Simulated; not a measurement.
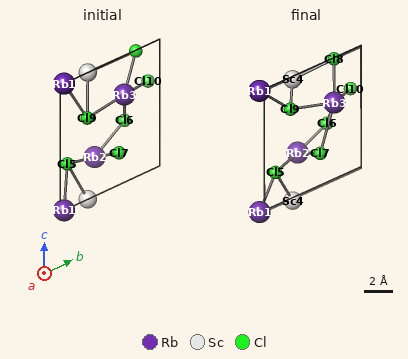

The structure of crystalline Rb₃ScCl₆ (built on the Pr3NF6-1 type type) before (left) and after (right) a relaxation, at one scale.

A ball-and-stick model of the cell of the calculation, seen along the a axis.

The calculation used an electronic-structure code, DFT, PBEsol, plane waves, PAW. Settings: plane-wave cutoff 420 eV; k-point mesh 4 × 4 × 4; occupations fermi dirac; smearing width 0.03 eV; no spin polarisation; cell and atoms relaxed; force threshold 0.01 eV/Å; at most 120 steps.

### Describe what moved and what it gained.

The run was cut off at its time limit before the relaxation converged, so the last structure is only a point on the way. The energy falls by 601 meV per atom in 5 geometry steps. Largest force component: 1.7 eV/Å at the start, 1.3 eV/Å at the end. Pressure: −1.82 GPa at the start and 0.44 GPa at the end. The atom that moves furthest relative to the cell is Cl9 (0.92 Å roughly along [−3 0 2]). By element the largest moves are Cl 0.92 Å, Rb 0.66 Å, Sc 0.18 Å. The volume changes by −7.3 %, with a 5.274 → 5.279 Å (+0.1 %), b 7.836 → 7.602 Å (−3.0 %), c 9.368 → 9.043 Å (−3.5 %), α 65.8° → 66.5°, β 75.5° → 72.3°, γ 89.7° → 88.3°. Among the contacts that change: Sc4–Cl9 3.557 → 2.298 Å, Sc4–Cl5 3.878 → 3.352 Å, Rb1–Sc4 3.185 → 3.667 Å, Rb1–Cl7 3.271 → 2.799 Å. Bond angles that change, for instance: Cl5–Rb1–Cl9 136.7° → 98.7°, Rb1–Cl9–Rb3 97.7° → 134.1°, Rb1–Cl5–Rb2 101.1° → 128.4°. The space group stays P1 (No. 1).

Timing: the PBEsol relaxation behind this (10 atoms in its input) was stopped at its time limit after 5.7 min of wall time on 4 threads of Intel Xeon at 2.5 GHz (Skylake/Cascade Lake), with a peak memory of 0.96 GiB. Launch command: `dft run input.yaml --threads 4 --pin off --max-ram 4608MiB --backend cpu --events-out ev --progress --plain --runs-dir out`. The host was shared with other jobs. The program was a development build.
